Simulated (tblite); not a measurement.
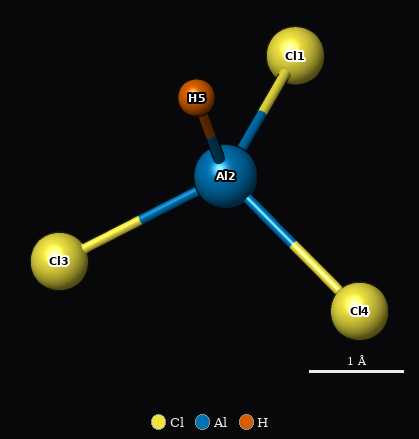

*The structure as given in the input (ball-and-stick view, seen at a tilt; atoms are numbered from 1 in the order of the input). Sticks mark near contacts.*

## Run report: AlHCl3 (charge −1), frequency calculation

AlHCl3, charge −1, computed with GFN2-xTB harmonic vibrations, gas phase (tblite 0.8.0).

**The program's output**
```
mode    cm-1     km/mol
  1     117.4      2.27
  2     117.5      2.36
  3     179.0      6.03
  4     370.6     13.67
  5     454.6     60.28
  6     455.1     59.94
  7     617.6    357.72
  8     617.7    359.55
  9    1685.5    246.47
ZPE 27.604  H(298)-E 45.815  G(298)-E -52.192 kJ/mol  S 328.72 J/(mol K)
```

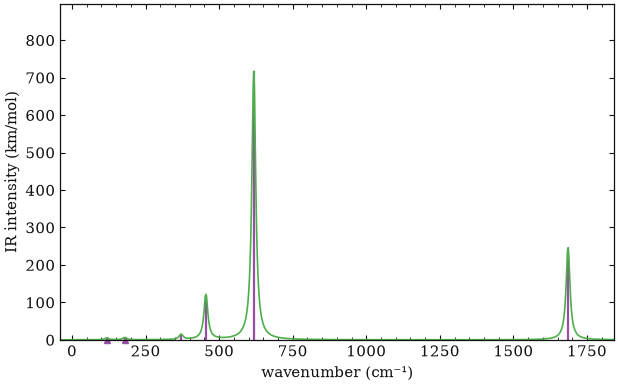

*Harmonic infrared spectrum, unscaled: sticks (degenerate modes added up, dark ones marked on the axis) with a Lorentzian envelope of 16 cm⁻¹ full width, scaled to the tallest stick.*

9 modes from 117 to 1686 cm⁻¹, none imaginary. The strongest line is at 618 cm⁻¹ (717 km/mol). All modes, in cm⁻¹ (km/mol): 117 (2.3), 118 (2.4), 179 (6.0), 371 (13.7), 455 (60), 455 (60), 618 (358), 618 (360), 1686 (246).

This output came from the following input.

**The input**
```
{"job": {"kind": "ir", "xc": "GFN2-xTB", "basis": "xTB"}, "charge": -1, "multiplicity": 1}
Cl     2.001506    -0.346725    -0.267421
Al     0.021176    -0.034173     0.380939
Cl    -0.662808     1.875577    -0.190605
Cl    -1.255387    -1.540066    -0.357181
H      0.004843    -0.107595     1.939591
```

The first line tells a small driver script what to run in tblite; the rest is the geometry in Å.

Run as:
```bash
OMP_NUM_THREADS=1 python <driver script> task.json out
```

**Summary**

```csv
quantity,value
outcome,converged
total energy,−427.6562 eV
zero-point energy,6.5970 kcal/mol
hardware,"1 CPU thread, shared host"
peak memory,0.34 GiB
```

The GFN2-xTB harmonic vibrations run behind this (5 atoms in its input) took 0.13 s of wall time on one thread of Arm Neoverse V2. The machine was shared with other jobs, which can slow a run.
